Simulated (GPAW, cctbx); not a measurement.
## How far are the atoms of TePd from free atoms?

Question: by how much does bonding change the X-ray structure factors of TePd, how firmly does DFT give the change, and what does a routine refinement make of it?

The structure was built from the NiAs structure type, with a starting volume within about 10 % of a database entry's, and then relaxed; it need not be the stable form. All numbers below are calculated.

## 1. Relax the structure

The density hangs on the geometry, so cell and atoms are relaxed first, with the symmetry held. The cutoff is set higher than for the density because stress converges slowly with plane waves.

Settings: GPAW 26.7.0, PBE, 570 eV, 5×5×3 k-points (along the axes of the calculation cell), Fermi–Dirac width 0.1 eV, BFGS to 0.03 eV/Å.

```text
cell
1.0
     4.149835780    0.000000000    0.000000000
    -2.074917890    3.593863207    0.000000000
     0.000000000    0.000000000    6.240611195
Te Pd
2 2
Direct
0.000000000 0.000000000 0.000000000
0.000000000 0.000000000 0.500000000
0.333333333 0.666666667 0.250000000
0.666666667 0.333333333 0.750000000
```

```console
$ OMP_NUM_THREADS=1 mpirun -n 4 gpaw python run.py > gpaw.log
```

```text
BFGS:    0      -14.613692        0.474755
BFGS:    1      -14.621618        0.451700
BFGS:    2      -14.745413        0.723820
BFGS:    3      -14.782546        0.935924
...
BFGS:    6      -14.903532        0.464927
BFGS:    7      -14.921595        0.147144
BFGS:    8      -14.925184        0.023607
cell  3.7111 3.7111 7.3333  90.00 90.00 120.00
volume 87.466 A^3, largest force 0.000 eV/A, largest stress 0.17 GPa
```

The cell moved far, while the k-mesh and basis were chosen for the start, so the final shape may be somewhat biased.

After 8 steps the volume has changed by -6.0 % and the energy by -0.311 eV; the largest stress left is 0.17 GPa. It took 58 s on 4 cores of Arm Neoverse V1 (shared host), peak memory 0.86 GiB.

Relaxed structure: P6_3/mmc (no. 194), a = 3.7111 Å, b = 3.7111 Å, c = 7.3333 Å, α = 90.00°, β = 90.00°, γ = 120.00°.

```
atom  mult.    x    y    z
 Te1      2    0    0    0
 Pd1      2  1/3  2/3  1/4
```

## 2. The all-electron density

X-rays see the whole electron density, so the PAW density is rebuilt with its core regions. Subtracting spherical free atoms from the same code cancels the cores and leaves the deformation density Δρ, the part due to bonding.

Settings: PBE, 450 eV, 7×7×3 k-points (along the axes of the calculation cell), Fermi–Dirac width 0.1 eV; primitive cell of 4 atoms.

```console
$ OMP_NUM_THREADS=1 mpirun -n 4 gpaw python run.py > gpaw.log
```

```text
|iter:   1|       0s |  -18.005322 | +0.57 |       |
|iter:   2|       0s |  -16.675392 | -1.31 | -0.95 |
|iter:   3|       1s |  -14.895973 | -0.63 | -1.06 |
...
|iter:   7|       3s |  -14.844092c| -5.00 | -3.02 |
|iter:   8|       4s |  -14.844092c| -6.55 | -3.82 |
|iter:   9|       4s |  -14.844090c| -7.70c| -4.57c|
```

```text
grid (40, 40, 72)  electrons 196.000  moved by bonding 0.936 e
deformation density beyond 0.5 A of the nuclei: max 0.092, min -0.252 e/A^3
atom        x       y       z   Voronoi charge  moment
Te1    0.0000  0.0000  0.0000     -0.075       0.00
Te2    0.0000  0.0000  0.5000     -0.075       0.00
Pd3    0.3333  0.6667  0.2500      0.075       0.00
Pd4    0.6667  0.3333  0.7500      0.075       0.00
mean inner potential of superposed free atoms 20.724 V
total magnetic moment 0.000 muB
```

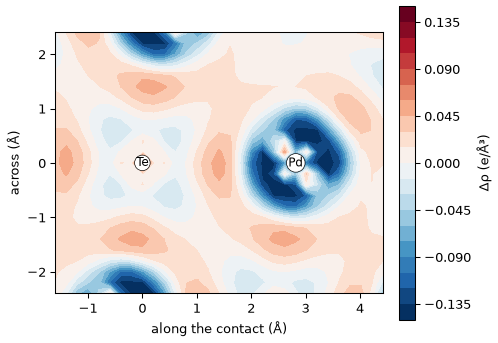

Deformation density in a plane through the shortest contact of the Te atom at the origin; red gains electrons, blue loses them.

Te gains most (-0.07 e) and Pd loses most (+0.07 e), which isn't the order of electronegativity: valence and coordination count too, and Voronoi cells cut space at the midplane whatever the atoms' sizes. Such charges fall far short of formal ones, since overlapping free atoms already put density on their neighbours. Along the shortest contact from the Te atom at the map's origin, Te–Pd at 2.82 Å, Δρ is +0.05 e/Å³ at the midpoint: a modest build-up. Point values carry grid noise of about 0.01 e/Å³. The run needed 9 iterations, 9.7 s.

## 3. From the density to structure factors

The Fourier components of Δρ, added to those of the free atoms, give the static X-ray structure factors; the Mott–Bethe relation turns them into the Fourier components V of the potential that fast electrons feel.

```text
static structure factors of the conventional cell: F in electrons, V (Mott-Bethe) in volts
   h  k  l      d  |F| table  |F| free   |F| DFT   change   |V| free  |V| DFT  change %
   0  0  2  3.6667     9.179     9.451     9.757    0.307     1.796    1.580    -12.0
   1  0  0  3.2139    48.938    49.094    49.254    0.160     4.821    4.734     -1.8
   1  0  1  2.9436    67.789    67.643    67.274   -0.369     5.463    5.631      3.1
   1  0  2  2.4169   119.252   119.257   118.953   -0.304     9.411    9.504      1.0
   1  0  3  1.9456    58.672    58.642    58.343   -0.299     4.172    4.232      1.4
   1  1  0  1.8556   141.649   141.652   141.333   -0.319     9.806    9.864      0.6
   0  0  4  1.8333   140.942   140.946   140.614   -0.332     9.697    9.755      0.6
   1  1  2  1.6556     9.098     9.100     9.256    0.157     0.417    0.394     -5.4
   2  0  0  1.6070    40.087    40.081    40.076   -0.005     2.425    2.426      0.0
   1  0  4  1.5925    39.952    39.943    39.964    0.021     2.400    2.397     -0.1
   2  0  1  1.5697    52.988    53.001    52.849   -0.152     3.444    3.464      0.6
   2  0  2  1.4718    97.870    97.871    97.933    0.062     5.918    5.911     -0.1
   2  0  3  1.3428    48.678    48.733    48.847    0.114     2.924    2.913     -0.4
   1  0  5  1.3343    48.502    48.559    48.687    0.128     2.903    2.891     -0.4
```

The largest X-ray change is -0.37 e on 101, 0.5 % of |F|. For electrons V goes as (Z − F)/g², so a change of F counts against Z − F, which is small at low angle and wherever the atoms' terms cancel: |V| of 002 moves by -12.0 % (1.80 to 1.58 V) against +3.2 % in |F|. The last three rows still change by up to 0.13 e; the table stops while the angles are still low. The tabulated Hartree–Fock atoms differ from the free DFT atoms by up to 0.27 e, so the choice of reference atom matters too.

## 4. Which functional?

The same geometry is run with other functionals, to see whether the bonding signal is larger than the spread between approximations. Free atoms are LDA for LDA and PBE otherwise; meta-GGAs and hybrids keep PBE cores. Any other changed setting is in the row's label.

```
                 run  ΔF 101 (e)  ΔF 004 (e)  ΔF 110 (e)  q(Te) (e)  moved (e)   time
                 PBE      -0.369      -0.332      -0.319     -0.075      0.936  9.7 s
                 LDA      -0.369      -0.352      -0.329     -0.063      0.933  9.6 s
                RPBE      -0.357      -0.316      -0.308     -0.078      0.937  9.7 s
              r2SCAN      -0.324      -0.350      -0.328     -0.090      0.885   21 s
          PBE 300 eV      -0.378      -0.338      -0.324     -0.077      0.981  6.8 s
          PBE 650 eV      -0.368      -0.333      -0.320     -0.080      0.937   17 s
           PBE 3×3×1      -0.349      -0.202      -0.386     -0.084      0.907  5.9 s
PBE 150 eV (unsound)      -0.397      -0.431      -0.426     -0.070      0.952  5.4 s
```

At the base's settings ΔF(101) spans -0.369 to -0.324 e, a spread of 12 % of the PBE value; over the three listed reflections the spread is at most 12 %, so sign and size hold across the functionals. The run marked unsound (cutoff far too low) misses ΔF(101) by 0.028 e. Times are from shared hosts.

## 5. Refining ordinary atoms against data with bonding

Routine crystallography fits spherical atoms. To see the bias, intensities are simulated from tabulated atoms plus the DFT change ΔF, so that bonding alone can misfit (5370 reflections of the full sphere, merged to the counts below, to 0.4 Å, 1 % proportional noise plus counting noise, assumed isotropic U as listed, Δρ smeared by the mean U) and refined with cctbx over different ranges.

| range | data | R1 | GooF | U Te1 (true 0.006) | U Pd1 (true 0.0063) | largest shift (Å) | Δρ max, min (e/Å³) |
| --- | --- | --- | --- | --- | --- | --- | --- |
| all data | 312 | 0.0029 | 0.98 | 0.0060 | 0.0063 | 0.0000 | 0.40, -0.31 |
| low resolution, d > 0.84 | 43 | 0.0023 | 1.09 | 0.0059 | 0.0062 | 0.0000 | 0.10, -0.10 |
| high order, d < 0.75 | 256 | 0.0032 | 0.95 | 0.0060 | 0.0063 | 0.0000 | 0.33, -0.27 |
| occupancies free, d > 0.7 | 70 | 0.0021 | 1.04 | 0.0060 | 0.0062 | 0.0000 | 0.16, -0.18 |

With all data GooF is 0.98, so at this noise the bonding hardly shows; the top residual peak lies 1.43 Å from Te and 2.18 Å from Pd. No U is off by more than 3 s.u. at low resolution. Symmetry fixes every coordinate, so the shifts are zero by construction. With Te1 held at 1 and the scale free, the other occupancies refine to Pd1 0.998(0.001), within three s.u. of full.

## 6. Answer

Bonding moves 0.94 e in the primitive cell of TePd and changes the structure factors of the conventional cell in the table above by at most 0.37 e (101, 0.5 %), and among reflections above 2 % of the strongest by up to 3.2 % (002). The shortest bond, Te–Pd, has Δρ = +0.05 e/Å³ at its midpoint. At the base's settings ΔF(101) spans -0.369 to -0.324 e, a spread of 12 % of the PBE value; over the three listed reflections the spread is at most 12 %, so sign and size hold across the functionals. With all data GooF is 0.98, so at this noise the bonding hardly shows. Limits: static density, frozen cores, no spin–orbit coupling.

[Outputs are excerpts: Python notices, other lines and further rows are left out; steps that failed or that the build refused (PBEsol, TPSS) are not shown.]

[Logs are printed without paths, hosts, clocks, repeated set-up lines and the standing remarks that a program may print on its own settings, such as how far it seeks lower states.]
